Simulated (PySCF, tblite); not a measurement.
**C₅H₃BF₂: geometry, infrared bands and NMR shifts**

Wanted: the infrared bands and NMR shifts of C₅H₃BF₂ (`C#CC#CCB(F)F`), by calculation.

Programs: tblite 0.8.0 and PySCF 2.14.0, with density-fitted response routines of our own. Each step states its level of theory. These are calculated values for one molecule in the gas phase, unless marked as measured. Atoms count from 0, in the outputs and in this text.

## 1. Starting geometry

11 atoms, charge 0, multiplicity 1; geometry from: force field or distance geometry start.

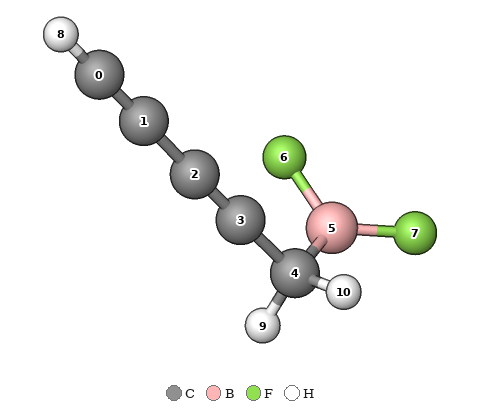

The starting geometry (carbon grey, boron pink, fluorine green, hydrogen white), atoms numbered; sticks join atoms by distance.

## 2. Relaxing the molecule with GFN2-xTB

What the job is given:

```
{"job": {"kind": "relax", "xc": "GFN2-xTB", "basis": "xTB"}, "charge": 0, "multiplicity": 1}
C      3.686600     0.148800     0.355600
C      2.515000    -0.067100     0.083600
C      1.166700    -0.320900    -0.226300
C     -0.013100    -0.510500    -0.496300
C     -1.434000    -0.762600    -0.767700
B     -2.272300    -0.808700     0.591500
F     -1.416500    -1.049300     1.757300
F     -3.537200    -0.155200     0.739800
H      4.699000     0.330000     0.598300
H     -1.588900    -1.749900    -1.238200
H     -1.799800     0.067600    -1.423700
```

Launch:

```bash
OMP_NUM_THREADS=1 python probes_run.py task.json out
```

One launch serves the whole session: the jobs run in the order shown.

The program printed:

```text
step      E/eV     max force
  0    -621.98590    3.689
  1    -622.43959    2.559
  2    -621.82629    8.984
  3    -622.77595    1.189
  4    -622.84517    0.739
  5    -622.90025    1.098
  6    -622.90256    1.370
  7    -622.91942    0.372
  8    -622.92532    0.209
  9    -622.93179    0.234
 10    -622.93406    0.164
 11    -622.93520    0.072
 12    -622.93578    0.063
 13    -622.93638    0.101
 14    -622.93707    0.102
 15    -622.93799    0.100
 16    -622.93904    0.132
 17    -622.94009    0.124
 18    -622.94108    0.099
 19    -622.94204    0.091
 20    -622.94283    0.081
 21    -622.94334    0.067
 22    -622.94371    0.055
 23    -622.94410    0.064
 24    -622.94462    0.095
 25    -622.94519    0.089
 26    -622.94566    0.066
 27    -622.94603    0.050
 28    -622.94635    0.065
 29    -622.94665    0.066
 30    -622.94686    0.039
 31    -622.94704    0.041
 32    -622.94730    0.072
 33    -622.94778    0.127
 34    -622.94857    0.166
 35    -622.94956    0.145
 36    -622.95042    0.092
 37    -622.95090    0.046
 38    -622.95120    0.065
 39    -622.95151    0.068
 40    -622.95172    0.047
 41    -622.95184    0.032
 42    -622.95194    0.025
 43    -622.95203    0.035
 44    -622.95213    0.029
 45    -622.95221    0.025
 46    -622.95227    0.021
 47    -622.95235    0.031
 48    -622.95244    0.038
 49    -622.95251    0.031
 50    -622.95255    0.016
 51    -622.95256    0.010
 52    -622.95257    0.011
 53    -622.95259    0.014
 54    -622.95261    0.015
 55    -622.95264    0.016
 56    -622.95266    0.019
 57    -622.95269    0.020
 58    -622.95273    0.024
 59    -622.95282    0.028
 60    -622.95299    0.038
 61    -622.95322    0.041
 62    -622.95338    0.029
 63    -622.95347    0.026
 64    -622.95352    0.021
 65    -622.95359    0.036
 66    -622.95370    0.034
 67    -622.95386    0.035
 68    -622.95394    0.026
 69    -622.95402    0.018
 70    -622.95408    0.019
 71    -622.95414    0.018
 72    -622.95421    0.029
 73    -622.95427    0.018
 74    -622.95437    0.021
 75    -622.95460    0.031
 76    -622.95481    0.029
 77    -622.95494    0.061
 78    -622.95503    0.040
 79    -622.95519    0.032
 80    -622.95541    0.023
 81    -622.95556    0.032
 82    -622.95572    0.031
 83    -622.95594    0.045
 84    -622.95614    0.078
 85    -622.95648    0.091
 86    -622.95707    0.048
 87    -622.95721    0.078
 88    -622.95721    0.071
 89    -622.95734    0.015
 90    -622.95736    0.024
 91    -622.95738    0.026
 92    -622.95740    0.025
 93    -622.95745    0.024
 94    -622.95750    0.024
 95    -622.95755    0.015
 96    -622.95757    0.020
 97    -622.95758    0.017
 98    -622.95759    0.012
 99    -622.95760    0.010
```

The steps of the relaxation: (not every step is listed) (the energy doesn't fall at every step)

```tsv
step	energy from step 0 (eV)	largest force (eV/Å)
0	0.0000	3.6887
1	-0.4537	2.5586
2	0.1596	8.9839
3	-0.7900	1.1890
4	-0.8593	0.7395
5	-0.9144	1.0975
6	-0.9167	1.3697
7	-0.9335	0.3720
8	-0.9394	0.2090
16	-0.9531	0.1323
24	-0.9587	0.0948
32	-0.9614	0.0715
40	-0.9658	0.0470
48	-0.9665	0.0380
56	-0.9668	0.0186
64	-0.9676	0.0205
72	-0.9683	0.0292
80	-0.9695	0.0226
88	-0.9713	0.0714
94	-0.9716	0.0243
95	-0.9716	0.0147
96	-0.9717	0.0195
97	-0.9717	0.0170
98	-0.9717	0.0116
99	-0.9717	0.0099
```

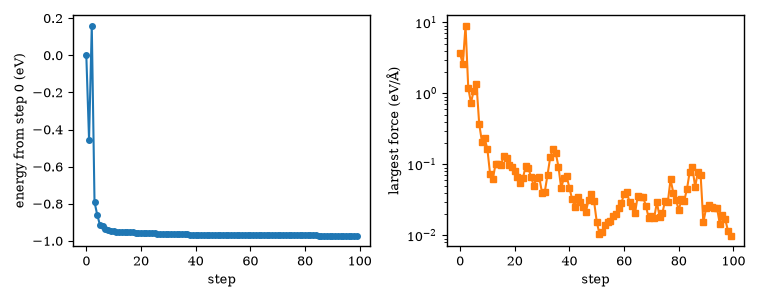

Energy and largest force along the relaxation.

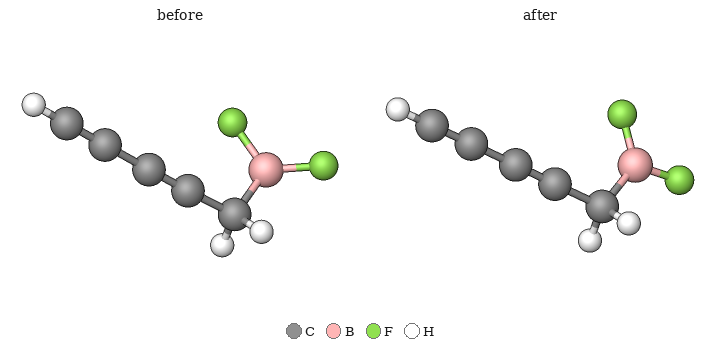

The geometry before (left) and after (right).

Close pairs (by a distance rule), those that changed most:

```tsv
bond	before (Å)	after (Å)	change (Å)
B5–F6	1.466	1.313	-0.153
B5–F7	1.431	1.319	-0.113
C1–C2	1.407	1.359	-0.047
C4–H10	1.120	1.096	-0.023
C3–C4	1.468	1.446	-0.022
C2–C3	1.225	1.206	-0.019
C0–C1	1.222	1.204	-0.018
C4–B5	1.598	1.585	-0.013
```

The end geometry stands in the next job.

## 3. Harmonic vibrations with GFN2-xTB

What the job is given:

```
{"job": {"kind": "ir", "xc": "GFN2-xTB", "basis": "xTB"}, "charge": 0, "multiplicity": 1}
C      3.717390     0.067250     0.260891
C      2.542622    -0.096348     0.053614
C      1.217538    -0.284420    -0.183627
C      0.044841    -0.448325    -0.412659
C     -1.365179    -0.646660    -0.667118
B     -2.269104    -0.732143     0.631881
F     -1.822633    -0.652748     1.864039
F     -3.574218    -0.897422     0.540654
H      4.739311     0.210550     0.444427
H     -1.495284    -1.564248    -1.253036
H     -1.729859     0.166944    -1.305028
```

The program printed:

```text
mode    cm-1     km/mol
  1      22.0      1.26
  2      61.6      0.61
  3     137.6      3.80
  4     155.3      0.79
  5     262.5      1.20
  6     267.0      1.59
  7     357.9      8.04
  8     373.2      6.34
  9     373.7      4.90
 10     379.5     20.59
 11     483.0     22.60
 12     635.7     13.22
 13     638.6     11.22
 14     721.9      5.19
 15     780.2      1.37
 16     785.3    127.30
 17    1087.8      2.48
 18    1171.3     49.98
 19    1221.6    154.51
 20    1282.2    393.87
 21    1299.4    374.44
 22    1405.9     10.46
 23    2223.0      2.97
 24    2363.1     58.12
 25    2916.7      9.05
 26    2941.6     20.81
 27    3406.2     10.82
```

The strongest bands and the atoms that carry them (share of the mass-weighted mode):

```tsv
cm⁻¹	km/mol	atoms
483	22.6	F7 31 %, F6 21 %, C4 14 %, B5 13 %
785	127.3	C4 30 %, B5 25 %, H10 20 %, H9 19 %
1171	50.0	H10 29 %, H9 29 %, C3 11 %, C2 10 %
1222	154.5	B5 37 %, C2 14 %, F7 14 %, C4 12 %
1282	393.9	B5 42 %, C4 27 %, F6 11 %
1299	374.4	B5 58 %, F6 11 %
2363	58.1	C2 48 %, C3 42 %
2942	20.8	H10 51 %, H9 44 %
```

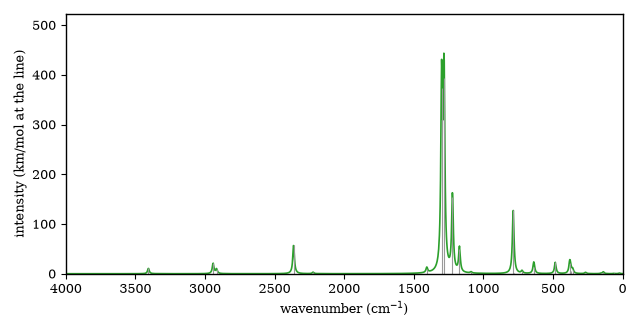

The infrared spectrum from these modes, unscaled. Lines are broadened to a width of 14 cm⁻¹ (Lorentzian).

## 4. NMR shieldings: PBE0/pcSseg-1

Settings changed since step 3:

```diff
@@ -1,2 +1,2 @@
-{"job": {"kind": "ir", "xc": "GFN2-xTB", "basis": "xTB"}, "charge": 0, "multiplicity": 1}
+{"job": {"kind": "nmr", "xc": "PBE0", "basis": "pcSseg-1"}, "charge": 0, "multiplicity": 1}
 C      3.717390     0.067250     0.260891
```

Method: GIAO PBE0/pcSseg-1 NMR shielding, non-relativistic, gas phase.

The program printed:

```text
coarse grid: 10552 points
cycle   1  E = -416.2316990478  dE =  1.220e+00  |g| = 6.757e-01  |ddm| = 3.558e+00
cycle   2  E = -416.1777808511  dE =  5.392e-02  |g| = 9.228e-01  |ddm| = 1.202e+00
cycle   3  E = -416.3099711002  dE = -1.322e-01  |g| = 1.495e-01  |ddm| = 6.711e-01
cycle   4  E = -416.3139788007  dE = -4.008e-03  |g| = 7.786e-02  |ddm| = 1.583e-01
cycle   5  E = -416.3154757177  dE = -1.497e-03  |g| = 1.567e-02  |ddm| = 6.412e-02
cycle   6  E = -416.3155322996  dE = -5.658e-05  |g| = 3.286e-03  |ddm| = 1.506e-02
cycle   7  E = -416.3155334237  dE = -1.124e-06  |g| = 2.455e-03  |ddm| = 3.890e-03
final grid: 106576 points
cycle   8  E = -416.3744287023  dE = -5.186e-05  |g| = 7.506e-03  |ddm| = 9.635e-02
cycle   9  E = -416.3743936993  dE =  3.500e-05  |g| = 1.382e-02  |ddm| = 1.485e-02
cycle  10  E = -416.3744405518  dE = -4.685e-05  |g| = 2.377e-03  |ddm| = 1.073e-02
cycle  11  E = -416.3744420355  dE = -1.484e-06  |g| = 2.512e-04  |ddm| = 1.964e-03
cycle  12  E = -416.3744420433  dE = -7.843e-09  |g| = 1.533e-04  |ddm| = 2.831e-04
cycle  13  E = -416.3744420474  dE = -4.112e-09  |g| = 6.763e-05  |ddm| = 1.455e-04
cycle  14  E = -416.3744420486  dE = -1.122e-09  |g| = 1.623e-05  |ddm| = 5.929e-05
cycle  15  E = -416.3744420486  dE = -5.321e-11  |g| = 4.851e-06  |ddm| = 1.427e-05
converged SCF energy = -416.3744420486

GIAO shielding tensors (ppm)
atom      isotropic    diamagn.    paramagn.     s11        s22        s33       span
  0 C      115.926     263.590    -147.665     36.965     38.485    272.327    235.362
  1 C      112.776     248.898    -136.122     23.785     24.369    290.174    266.389
  2 C      112.872     245.487    -132.615     33.884     34.866    269.866    235.982
  3 C      112.104     265.789    -153.685     15.501     22.106    298.705    283.204
  4 C      180.859     257.202     -76.343    170.170    171.948    200.458     30.288
  5 B       73.203     191.358    -118.155     51.308     81.468     86.834     35.526
  6 F      233.131     469.725    -236.593     47.967    280.260    371.167    323.200
  7 F      237.824     463.609    -225.785     60.228    287.810    365.434    305.206
  8 H       30.580      34.436      -3.856     25.076     25.117     41.548     16.472
  9 H       29.382      27.868       1.513     23.759     28.598     35.788     12.029
 10 H       29.382      29.650      -0.268     23.750     28.609     35.786     12.036
```

Run time: 29 s. Hardware: 1 thread of Arm Neoverse N1, shared host; peak memory 0.7 GiB.

Shifts follow as δ = σ(reference) − σ, with reference shieldings (ppm) from runs at the same level and on the same kind of geometry: ¹H TMS 31.72, ¹³C TMS 186.9, ¹⁹F CFCl3 170.9, ¹¹B BF3·OEt2 100.1. The references are single molecules in the gas phase, so shifts against H2O, NH3, PH3, H3PO4 or CFCl3 are not on the usual liquid scales and can be off by tens of ppm. Atoms listed in one row are averaged.

```tsv
atoms	environment	σ (ppm)	δ (ppm)	δ scaled to CDCl3
C3	alkyne carbon	112.1	74.8	71.1
C1	alkyne carbon	112.8	74.1	70.5
C2	alkyne carbon	112.9	74.1	70.4
C0	terminal alkyne carbon	115.9	71.0	67.4
C4	propargylic sp3 CH2 bonded to B	180.9	6.1	4.0
H9, H10	hydrogen on a propargylic sp3 CH2 bonded to B	29.38	2.34	2.31
H8	hydrogen on a terminal alkyne carbon	30.58	1.14	1.18
B5	boron bonded to C, 2 F	73.2	26.9	–
F6, F7	fluorine bonded to B	235.5	-64.5	–
```

The scaled column applies a straight-line fit of computed shieldings to shifts measured in CDCl3, and one for carbons that bear F (root-mean-square error 0.16 ppm for H, 1.9 ppm for C).

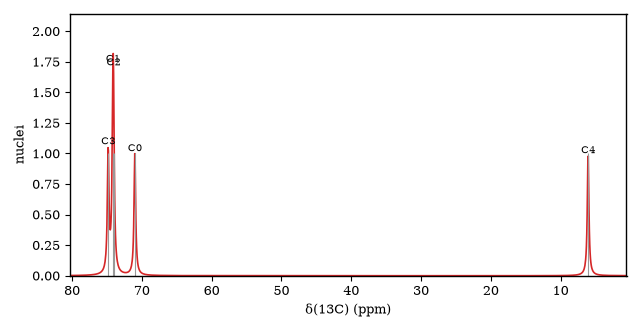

¹³C lines at the computed shifts, without couplings. Lines are broadened to a width of 0.28 ppm (Lorentzian).

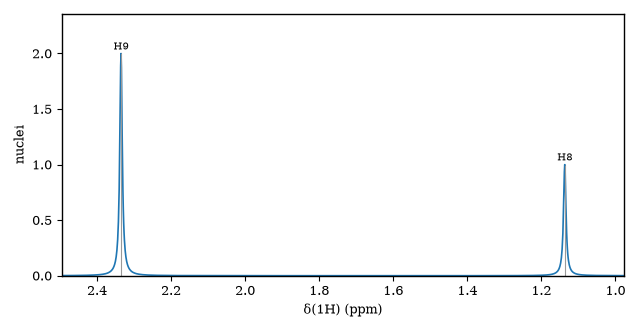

¹H lines at the computed shifts, without couplings. Lines are broadened to a width of 0.01 ppm (Lorentzian).

Charges from the same density, by scheme (e):

```tsv
atoms	Mulliken	IAO	Hirshfeld	ESP fit
C0	-0.38	-0.20	-0.08	-0.52
C1	0.22	-0.03	-0.04	0.32
C2	0.08	-0.07	-0.05	-0.42
C3	-0.13	0.00	-0.02	0.29
C4	-0.45	-0.47	-0.12	-0.70
B5	0.78	0.77	0.34	0.89
F6, F7	-0.27	-0.30	-0.13	-0.32
```

IAO charges:

```tsv
atom	value (e)
C0	-0.20
C1	-0.03
C2	-0.07
C3	0.00
C4	-0.47
B5	0.77
F6	-0.30
F7	-0.31
H8	0.21
H9	0.20
H10	0.20
```

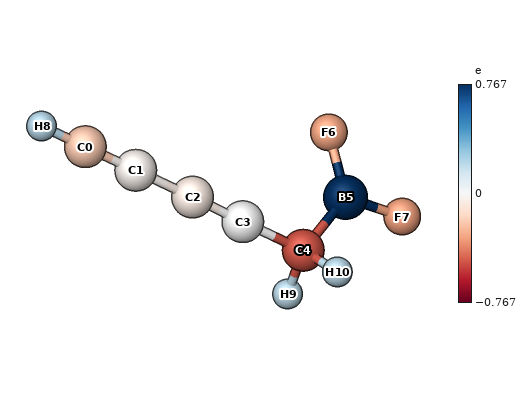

IAO charges, as colours on the atoms.

Mayer bond orders: C0–C1 2.27, C1–C2 0.95, C2–C3 2.16, C3–C4 1.14, C4–B5 0.95, B5–F6 1.16, B5–F7 1.12.

## 5. Results

```
                                                                 quantity                            value
                                strongest single infrared mode (GFN2-xTB)            1282 cm⁻¹, 394 km/mol
                                             zero-point energy (GFN2-xTB)                    39.7 kcal/mol
                                   ¹³C shifts against TMS (PBE0/pcSseg-1)  74.8, 74.1, 74.1, 71.0, 6.1 ppm
   ¹H shifts against TMS (PBE0/pcSseg-1, means over atoms taken as alike)                   2.34, 1.14 ppm
                              ¹¹B shifts against BF3·OEt2 (PBE0/pcSseg-1)                         26.9 ppm
¹⁹F shifts against CFCl3 (PBE0/pcSseg-1, means over atoms taken as alike)                        -64.5 ppm
```

**Reading.** Over 99 steps the energy fell by 0.972 eV; of the close pairs, B5–F6 changed most, 1.466 to 1.313 Å. All 27 modes are real, so the xTB geometry is a minimum. The strongest single mode, at 1282 cm⁻¹, is carried by B5, C4, F6. Unscaled tight-binding wavenumbers are off by several per cent, some by more. Its intensities can rank the bands wrongly. At PBE0/pcSseg-1: Shielding is most anisotropic at F6, F7 (span 314 ppm, paramagnetic term -231 ppm).
